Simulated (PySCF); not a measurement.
```xyz
9

N     2.5367    0.4099   -0.7952
C     1.5300   -0.0435   -0.4493
C     0.2462   -0.5796   -0.0132
C    -0.7880    0.5247    0.1687
Cl   -2.3380   -0.1695    0.7002
H     0.3862   -1.1246    0.9335
H    -0.1098   -1.3107   -0.7560
H    -0.9649    1.0616   -0.7726
H    -0.4656    1.2489    0.9285
```

Geometry: PBE0-D3(BJ)/def2-SVP.

These are results of DFT single point, gas phase, functional wB97X (PySCF 2.14.0, density-fitted response routines), not measurements.

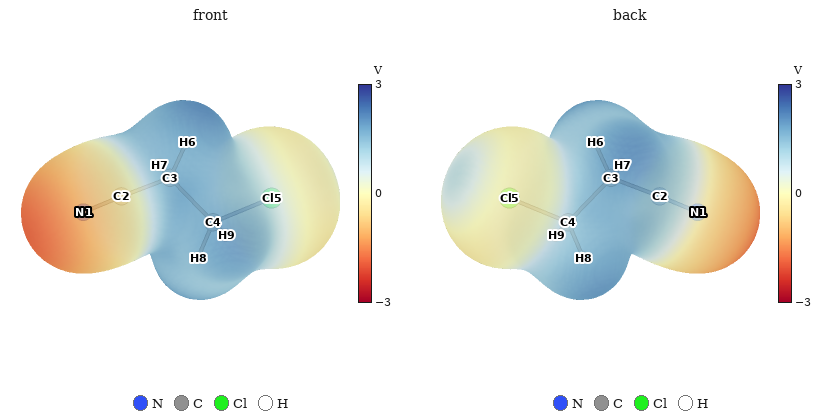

C₃H₄ClN (SMILES N#CCCCl). The molecular electrostatic potential painted on the density surface at 0.004 e/bohr³, seen from the front and from behind; the colour scale runs from red (negative) to blue (positive).

Q: Which sites attract a positive test charge, and which a negative one?

A: A positive charge is drawn to the negative regions and a negative charge to the positive ones. The most negative region (about −1.9 V, or −44 kcal/mol for a unit charge) lies over N1, the most positive (about +2.1 V, or +48 kcal/mol for a unit charge) over H6 and H7. Cl5 shows a σ-hole: about +1.0 V, or +23 kcal/mol for a unit charge at the tip opposite its bond, against about −0.1 V on its flanks. N1 is a likely acceptor of a hydrogen bond.

Q: What dipole moment does the calculation give?

A: Its dipole moment is 2.16 D.

Cost: the PySCF run behind this (9 atoms in its input) took 9.8 s of wall time on one thread of Arm Neoverse V1, with a peak memory of 0.63 GiB. The host was shared with other jobs.
